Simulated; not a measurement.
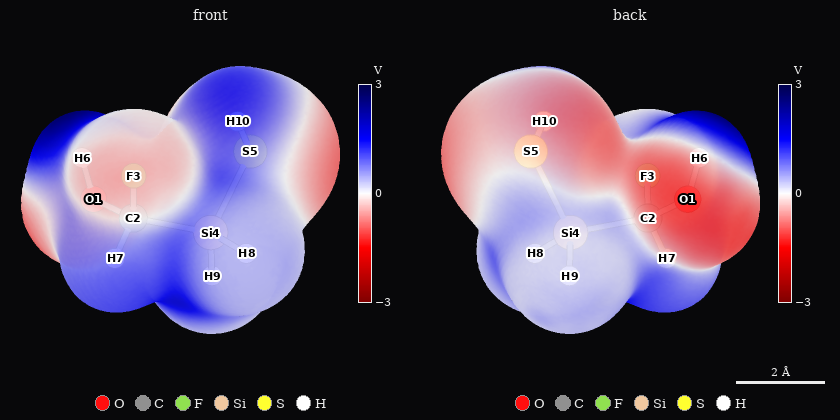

The picture shows: CH5FOSSi (SMILES OC(F)[SiH2]S). The electrostatic potential painted on the density surface at 0.002 e/bohr³, seen from the front and from behind; red is negative and blue positive.

These are results of an electronic-structure code, SCF PBE, Gaussian basis, not measurements.

```tsv
atom	x (Å)	y (Å)	z (Å)
O	-0.9620	0.6549	1.4948
C	0.2240	0.3173	0.8918
F	0.6681	1.4747	0.3260
Si	0.3014	-1.0024	-0.4182
S	-0.9665	-0.4113	-2.1204
H	-1.1235	1.6423	1.2040
H	0.9355	0.0497	1.7077
H	1.6424	-1.2474	-0.9284
H	-0.3058	-2.2865	0.1386
H	-0.3304	0.7576	-2.2929
```

Question: Which sites attract a positive test charge, and which a negative one?

Answer: A positive charge is drawn to the negative regions and a negative charge to the positive ones. The most negative region (about −1.2 V) lies over O1, the most positive (about +2.5 V) over H6. O1 is a likely acceptor of a hydrogen bond.

Timing: the run behind this (10 atoms in its input) needed 5.7 s of wall time on one thread of Arm Neoverse V2. The host was shared, so the time is rough. The program was a development build.
